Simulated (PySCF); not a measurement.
**Geometry relaxation, with input and output: N$_{2}$O (charge +1)**

System: N$_{2}$O, charge +1, multiplicity 2.
Method: HF/6-31G*, UHF (PySCF 2.14.0).

The atoms were displaced at random from an optimised geometry. The geometry is that of the parent species in another charge or spin state.

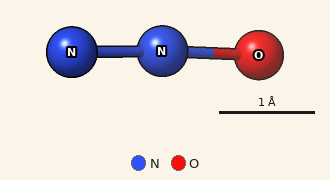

The structure as given in the input (ball-and-stick view, seen at a tilt). Bond lengths as drawn: N–N 1.11 Å and N–O 1.19 Å.

### The input (calc.py)
```python
import numpy
from pyscf import gto, scf, symm
from pyscf.hessian import thermo
from pyscf.geomopt.geometric_solver import kernel as optimise

mol = gto.Mole()
mol.atom = '''
N   -0.500644   1.000974  -0.173919
N    0.030745   0.033953  -0.023937
O    0.551944  -1.015706   0.157033
'''
mol.verbose = 3
mol.max_memory = 1860
mol.basis = '6-31g*'
mol.spin = 1
mol.charge = 1
mol.build()

calc0 = scf.UHF(mol)
calc0.conv_tol = 1e-10
calc0 = calc0.newton()
converged, mol_eq = optimise(calc0, maxsteps=80)
print('converged:', converged)
print(mol_eq.tostring())

calc0.reset(mol_eq)
mol = mol_eq
calc0.kernel()
e_tot = calc0.e_tot
print('E = %.10f Eh' % e_tot)
hess = calc0.Hessian().kernel()
modes = thermo.harmonic_analysis(mol, hess)
print('frequencies (1/cm)', numpy.round(modes['freq_wavenumber'], 1))
symm.geom.TOLERANCE = 1e-3  # for the symmetry number
th = thermo.thermo(calc0, modes['freq_au'], 298.15, 101325)
thermo.dump_thermo(mol, th)
```

Launch command:
```bash
OMP_NUM_THREADS=1 python calc.py
```

### Log
```
#|     Arguments passed to driver run_optimizer():      |#
customengine              <pyscf.geomopt.geometric_solver.PySCFEngine object>
maxiter                   80
----------------------------------------------------------
Custom engine selected.
Bonds will be generated from interatomic distances less than 1.20 times sum of covalent radii
9 internal coordinates being used (instead of 9 Cartesians)
Internal coordinate system (atoms numbered from 1):
Distance 1-2
Distance 2-3
LinearAngleX 1-2-3
LinearAngleY 1-2-3
Translation-X 1-3
Translation-Y 1-3
Translation-Z 1-3
Rotation-A 1-3
Rotation-B 1-3
Rotation-C 1-3
<class 'geometric.internal.Distance'> : 2
<class 'geometric.internal.LinearAngle'> : 2
<class 'geometric.internal.TranslationX'> : 1
<class 'geometric.internal.TranslationY'> : 1
<class 'geometric.internal.TranslationZ'> : 1
<class 'geometric.internal.RotationA'> : 1
<class 'geometric.internal.RotationB'> : 1
<class 'geometric.internal.RotationC'> : 1
> ===== Optimization Info: ====
> Job type: Energy minimization
> Maximum number of optimization cycles: 80
> Initial / maximum trust radius (Angstrom): 0.100 / 0.300
> Convergence Criteria:
> Will converge when all 5 criteria are reached:
>  |Delta-E| < 1.00e-06
>  RMS-Grad  < 3.00e-04
>  Max-Grad  < 4.50e-04
>  RMS-Disp  < 1.20e-03
>  Max-Disp  < 1.80e-03
> === End Optimization Info ===

Geometry optimization cycle 1
Cartesian coordinates (Angstrom)
 Atom        New coordinates             dX        dY        dZ
   N  -0.500644   1.000974  -0.173919    0.000000  0.000000  0.000000
   N   0.030745   0.033953  -0.023937    0.000000  0.000000  0.000000
   O   0.551944  -1.015706   0.157033   -0.000000  0.000000  0.000000

WARN: Mole.unit (angstrom) is changed to Bohr

WARN: HOMO -0.347501200797887 >= LUMO -0.347501200797887

converged SCF energy = -183.2678213005  <S^2> = 0.93716587  2S+1 = 2.1791428
--------------- SecondOrderUHF_Scanner gradients ---------------
         x                y                z
0 N    -0.0105421417     0.0156527671    -0.0017934234
1 N     0.0283330356    -0.0478814295     0.0067655580
2 O    -0.0177908939     0.0322286625    -0.0049721346
----------------------------------------------
cycle 1: E = -183.267821301  dE = -183.268  norm(grad) = 0.0698602
Step    0 : Gradient = 4.033e-02/5.605e-02 (rms/max) Energy = -183.2678213005
Hessian Eigenvalues: 5.00000e-02 5.00000e-02 5.00000e-02 ... 2.50000e-01 1.12280e+00 1.63731e+00

Geometry optimization cycle 2
Cartesian coordinates (Angstrom)
 Atom        New coordinates             dX        dY        dZ
   N  -0.498886   1.003844  -0.175454    0.001758  0.002870 -0.001535
   N   0.022163   0.038634  -0.022699   -0.008582  0.004681  0.001238
   O   0.558768  -1.023256   0.157330    0.006824 -0.007550  0.000297
converged SCF energy = -183.269008656697  <S^2> = 0.92357012  2S+1 = 2.1666288
--------------- SecondOrderUHF_Scanner gradients ---------------
         x                y                z
0 N    -0.0074048632     0.0114439235    -0.0014100505
1 N     0.0175638966    -0.0293411042     0.0040798233
2 O    -0.0101590334     0.0178971807    -0.0026697728
----------------------------------------------
cycle 2: E = -183.269008657  dE = -0.00118736  norm(grad) = 0.042479
Step    1 : Displace = 8.454e-03/1.018e-02 (rms/max) Trust = 1.000e-01 (=) Grad = 2.453e-02/3.444e-02 (rms/max) E (change) = -183.2690086567 (-1.187e-03) Quality = 1.578
Hessian Eigenvalues: 5.00000e-02 5.00000e-02 5.00000e-02 ... 2.46565e-01 5.36792e-01 1.56130e+00

Geometry optimization cycle 3
Cartesian coordinates (Angstrom)
 Atom        New coordinates             dX        dY        dZ
   N  -0.495179   1.006476  -0.177546    0.003706  0.002632 -0.002092
   N   0.009109   0.045321  -0.020671   -0.013054  0.006687  0.002028
   O   0.568115  -1.032576   0.157394    0.009348 -0.009320  0.000064
converged SCF energy = -183.269690900673  <S^2> = 0.89741145  2S+1 = 2.1423459
--------------- SecondOrderUHF_Scanner gradients ---------------
         x                y                z
0 N     0.0006586020    -0.0016595413     0.0003402612
1 N     0.0008221671    -0.0008312689     0.0000093704
2 O    -0.0014807691     0.0024908101    -0.0003496316
----------------------------------------------
cycle 3: E = -183.269690901  dE = -0.000682244  norm(grad) = 0.00363177
Step    2 : Displace = 1.181e-02/1.481e-02 (rms/max) Trust = 1.414e-01 (+) Grad = 2.097e-03/2.919e-03 (rms/max) E (change) = -183.2696909007 (-6.822e-04) Quality = 1.072
Hessian Eigenvalues: 5.00000e-02 5.00000e-02 5.00000e-02 ... 2.46565e-01 4.97888e-01 1.59923e+00

Geometry optimization cycle 4
Cartesian coordinates (Angstrom)
 Atom        New coordinates             dX        dY        dZ
   N  -0.495058   1.007569  -0.177952    0.000121  0.001093 -0.000406
   N   0.007597   0.045703  -0.020305   -0.001512  0.000383  0.000366
   O   0.569507  -1.034052   0.157434    0.001391 -0.001476  0.000039
converged SCF energy = -183.269701185773  <S^2> = 0.89730378  2S+1 = 2.1422453
--------------- SecondOrderUHF_Scanner gradients ---------------
         x                y                z
0 N     0.0002791728    -0.0006783466     0.0001358380
1 N     0.0000068824     0.0002588135    -0.0000889521
2 O    -0.0002860552     0.0004195331    -0.0000468859
----------------------------------------------
cycle 4: E = -183.269701186  dE = -1.02851e-05  norm(grad) = 0.000944204
Step    3 : Displace = 1.639e-03/2.028e-03 (rms/max) Trust = 2.000e-01 (+) Grad = 5.451e-04/7.460e-04 (rms/max) E (change) = -183.2697011858 (-1.029e-05) Quality = 1.185
Hessian Eigenvalues: 5.00000e-02 5.00000e-02 5.00000e-02 ... 2.46565e-01 4.88953e-01 1.43468e+00

Geometry optimization cycle 5
Cartesian coordinates (Angstrom)
 Atom        New coordinates             dX        dY        dZ
   N  -0.495043   1.007924  -0.178075    0.000016  0.000354 -0.000124
   N   0.007204   0.045662  -0.020163   -0.000393 -0.000041  0.000142
   O   0.569883  -1.034365   0.157415    0.000377 -0.000313 -0.000019
converged SCF energy = -183.269701698508  <S^2> = 0.89775753  2S+1 = 2.1426689
--------------- SecondOrderUHF_Scanner gradients ---------------
         x                y                z
0 N    -0.0000106815    -0.0000435874     0.0000180971
1 N     0.0000205986     0.0000806235    -0.0000337497
2 O    -0.0000099171    -0.0000370361     0.0000156526
----------------------------------------------
cycle 5: E = -183.269701699  dE = -5.12735e-07  norm(grad) = 0.000110091
```

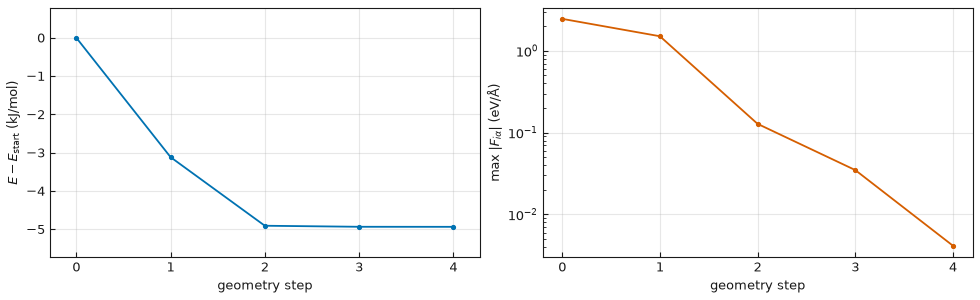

Progress of the relaxation, step by step (steps are counted from 0).

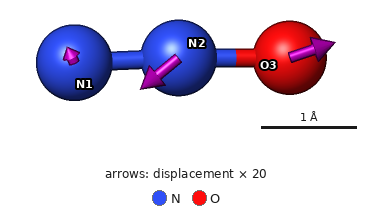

The starting structure with the displacements as pink arrows, magnified 20 times (ball-and-stick view, seen at a tilt). The two geometries are laid on each other by the best rigid fit. The atom that moves furthest after the best rigid fit is N2 (0.027 Å). Largest moves by element: N 0.027 Å, O 0.026 Å. Among the contacts that change: N2–O3 1.186 → 1.231 Å, N1–N2 1.114 → 1.097 Å. Among the angles that change: N1–N2–O3 177.4° → 180.0°. The energy falls by 4.94 kJ/mol in 4 geometry steps. Largest force component: 2.5 eV/Å at the start, 0.0041 eV/Å at the end. (Atoms are counted from 1 in the order of the input.)

```
Step    4 : Displace = 4.308e-04/4.826e-04 (rms/max) Trust = 2.828e-01 (+) Grad = 6.356e-05/8.980e-05 (rms/max) E (change) = -183.2697016985 (-5.127e-07) Quality = 1.050
Hessian Eigenvalues: 5.00000e-02 5.00000e-02 5.00000e-02 ... 2.46565e-01 4.88953e-01 1.43468e+00
Converged! =D

converged: True
N          -0.49504271        1.00792361       -0.17807546
N           0.00720428        0.04566204       -0.02016250
O           0.56988343       -1.03436465        0.15741496

WARN: HOMO -0.357381552597215 >= LUMO -0.357381552597215

converged SCF energy = -183.269701698511  <S^2> = 0.89775856  2S+1 = 2.1426699
E = -183.2697016985 Eh
frequencies (1/cm) [ 434.9  523.7 1057.2 2146.4]
temperature 298.1500 [K]
pressure 101325.00 [Pa]
Rotational constants [GHz] 238399550.25413 12.42963 12.42963
Symmetry number 1
Zero-point energy (ZPE) 0.00948 [Eh]   24896.073 [J/mol]
                           tot       elec      trans        rot        vib
Entropy [J/mol/K]       228.046      5.763    155.945     59.982      6.356
Cv [J/mol/K]             32.991      0.000     12.472      8.314     12.205
Cp [J/mol/K]             41.305      0.000     20.786      8.314     12.205
Internal energy [J/mol]                      3718.434   2478.956  26245.219
Internal energy [Eh]   -183.25734  -183.26970
Enthalpy [J/mol]                             6197.391   2478.956  26245.219
Enthalpy [Eh]          -183.25640
Gibbs free energy [J/mol]                  -40297.535 -15404.792  24350.260
Gibbs free energy [Eh] -183.28230
```

### Trajectory as extended XYZ (Å, eV, eV/Å), 5 frames, from step=0 to step=4
```
3
Properties=species:S:1:pos:R:3:forces:R:3 step=0 energy=-4986.97147
N    -0.5006    1.0010   -0.1739    0.5421  -0.8049   0.0922
N     0.0307    0.0340   -0.0239   -1.4569   2.4622  -0.3479
O     0.5519   -1.0157    0.1570    0.9148  -1.6573   0.2557
3
Properties=species:S:1:pos:R:3:forces:R:3 step=1 energy=-4987.00378
N    -0.4989    1.0038   -0.1755    0.3808  -0.5885   0.0725
N     0.0222    0.0386   -0.0227   -0.9032   1.5088  -0.2098
O     0.5588   -1.0233    0.1573    0.5224  -0.9203   0.1373
3
Properties=species:S:1:pos:R:3:forces:R:3 step=2 energy=-4987.02235
N    -0.4952    1.0065   -0.1775   -0.0339   0.0853  -0.0175
N     0.0091    0.0453   -0.0207   -0.0423   0.0427  -0.0005
O     0.5681   -1.0326    0.1574    0.0761  -0.1281   0.0180
3
Properties=species:S:1:pos:R:3:forces:R:3 step=3 energy=-4987.02263
N    -0.4951    1.0076   -0.1780   -0.0144   0.0349  -0.0070
N     0.0076    0.0457   -0.0203   -0.0004  -0.0133   0.0046
O     0.5695   -1.0341    0.1574    0.0147  -0.0216   0.0024
3
Properties=species:S:1:pos:R:3:forces:R:3 step=4 energy=-4987.02264
N    -0.4950    1.0079   -0.1781    0.0005   0.0022  -0.0009
N     0.0072    0.0457   -0.0202   -0.0011  -0.0041   0.0017
O     0.5699   -1.0344    0.1574    0.0005   0.0019  -0.0008
```

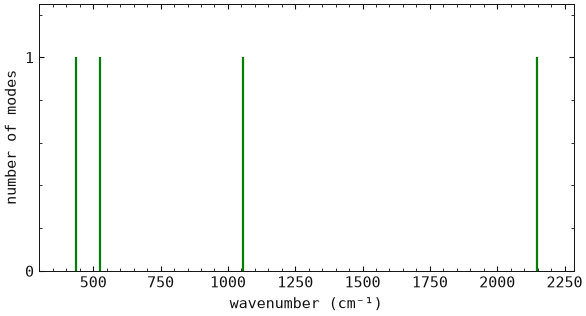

Harmonic vibrational wavenumbers from the force constants; neighbouring modes closer than 8 cm⁻¹ are counted in one stick. 4 modes from 435 to 2146 cm⁻¹, none imaginary.

### Results in brief

```tsv
quantity	value
outcome	converged
total energy	−183.269702 hartree
basis functions	42
⟨S²⟩	0.898
zero-point energy	0.009482 hartree
wavenumbers, lowest and highest	435 and 2146 cm⁻¹
hardware	1 thread of Arm Neoverse V2, 24 GiB of memory available, shared host
wall time	6.3 s
peak memory	0.14 GiB
```

### Notes

The record of the run, not the program, notes: dipole of an ion depends on the origin; spin contamination. ⟨S²⟩ is 0.90 against 0.75 for a pure state: the solution is spin-contaminated.
